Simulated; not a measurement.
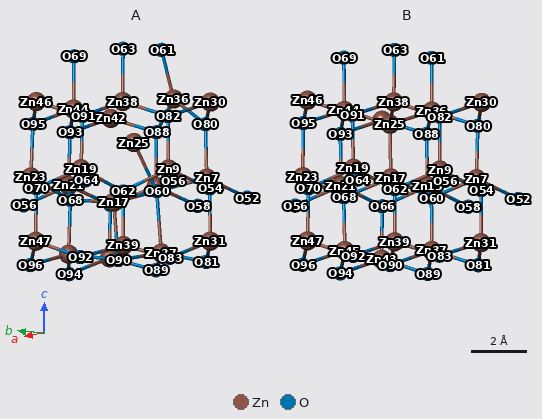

Two geometries of a defect cell of composition Zn₄₉O₄₇ (cell charge +3), drawn at one scale. One is the start of a relaxation, the other its converged end. Style: ball-and-stick. Shown: the atoms within 5.0 Å of the atom that moves most (axes of the cell of the calculation (origin shifted)), from a free direction.

Method: DFT, PBEsol, PAW, plane waves. Set-up: plane-wave cutoff 420 eV; k-point mesh 1 × 1 × 1; mesh shifted by (0.25, 0.25, 0.25); collinear spin; atoms relaxed in a fixed cell; force threshold 0.03 eV/Å; at most 80 steps.

**Which one is relaxed?**

Structure A is the relaxed one. The atoms of the start lie slightly off their symmetric places, so part of the fall in energy undoes that. Over 11 geometry steps the energy falls by 5.924 eV per cell of the calculation. Largest force component: 6.4 eV/Å at the start, 0.023 eV/Å at the end. The atom that moves furthest is Zn17 (0.97 Å along [0 1 −3]). Largest moves by element: Zn 0.97 Å, O 0.31 Å. The cell stays as it was. Near-neighbour distances that change, for instance: Zn25–O60 3.218 → 2.016 Å, Zn17–O90 3.253 → 2.151 Å, Zn25–Zn38 1.939 → 2.615 Å, Zn25–Zn44 1.972 → 2.601 Å. New bonds form, among them: Zn17–O90 (3.25 → 2.15 Å), Zn25–O60 (3.22 → 2.02 Å). Among the angles between lasting bonds that change: Zn17–O60–Zn37 108.6° → 79.7°, Zn17–O62–Zn39 110.0° → 86.0°, O62–Zn17–O68 108.8° → 130.4°. Cost: 17 s on 1 × NVIDIA GB200 with 8 threads of Arm Neoverse-V2, peak memory 2.1 GiB.

Limits of the set-up: the cell is charged, on a uniform background, and energies carry no finite-size correction.
